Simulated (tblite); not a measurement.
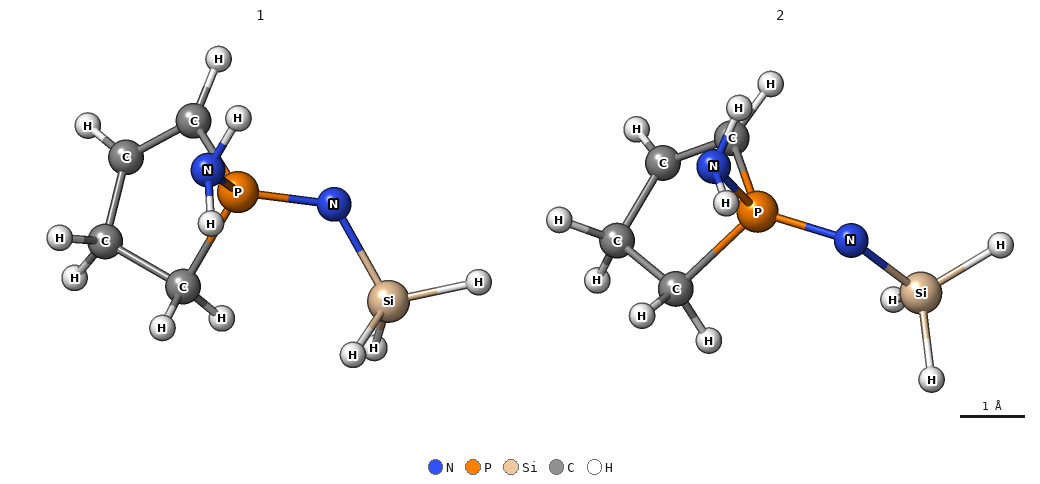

Two geometries of C₄H₁₁N₂PSi, drawn at one scale. One is the start of a relaxation, the other its converged end. A ball-and-stick model, seen from a free direction.

All numbers below come from GFN2-xTB geometry optimisation, gas phase in tblite 0.8.0. 

> Which geometry has the lower energy?

Structure 2 is the relaxed one. An H atom moves most after the best rigid fit: 1.26 Å. Largest moves by element: H 1.26 Å, N 0.95 Å, C 0.55 Å, P 0.38 Å, Si 0.30 Å. Near-neighbour distances that change, for instance: C–H 1.143 → 1.094 Å, H–N 1.057 → 1.016 Å, C–C 1.464 → 1.500 Å, N–Si 1.749 → 1.719 Å. Among the angles between lasting bonds that change: N–P–C 107.1° → 121.1°, N–P–C 109.8° → 121.7°, N–P–C 114.3° → 103.7°. Among other motions, torsion angles change about N–P by about 80°, N–Si by about 70°, N–P by about 25°. The energy falls by 90.8 kJ/mol in 146 geometry steps. The run took 1.3 s on 1 thread of Arm Neoverse V1 (shared host).
